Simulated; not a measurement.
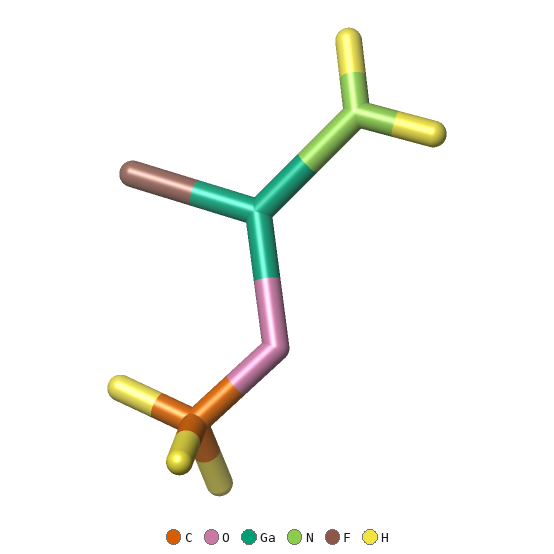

The computed structure is the end point of a PBE0-D4/def2-TZVP optimisation. No frequency run is at hand to confirm it as a minimum. Program: an electronic-structure code.

Compare HOMO energy (eV), HOMO–LUMO gap (eV), dipole (D) at these levels: B3LYP-D4/def2-TZVPP; PBE-D4/def2-TZVPP; r2SCAN-D4/def2-TZVPP; ωB97M-V/def2-TZVPP.

```json
{"level": "B3LYP-D4/def2-TZVPP", "HOMO energy (eV)": "−7.49", "HOMO–LUMO gap (eV)": "6.45", "dipole (D)": "1.67"}
{"level": "PBE-D4/def2-TZVPP", "HOMO energy (eV)": "−6.23", "HOMO–LUMO gap (eV)": "4.61", "dipole (D)": "1.68"}
{"level": "r2SCAN-D4/def2-TZVPP", "HOMO energy (eV)": "−6.55", "HOMO–LUMO gap (eV)": "5.29", "dipole (D)": "1.68"}
{"level": "ωB97M-V/def2-TZVPP", "HOMO energy (eV)": "−10.12", "HOMO–LUMO gap (eV)": "11.22", "dipole (D)": "1.65"}
```

Cost: 4 timed runs behind this (inputs of 10 atoms) took 3.5 to 14 s of wall time each, on 2 threads of AMD EPYC 7R13. The hosts were shared, so the times are rough. The program was a development build.
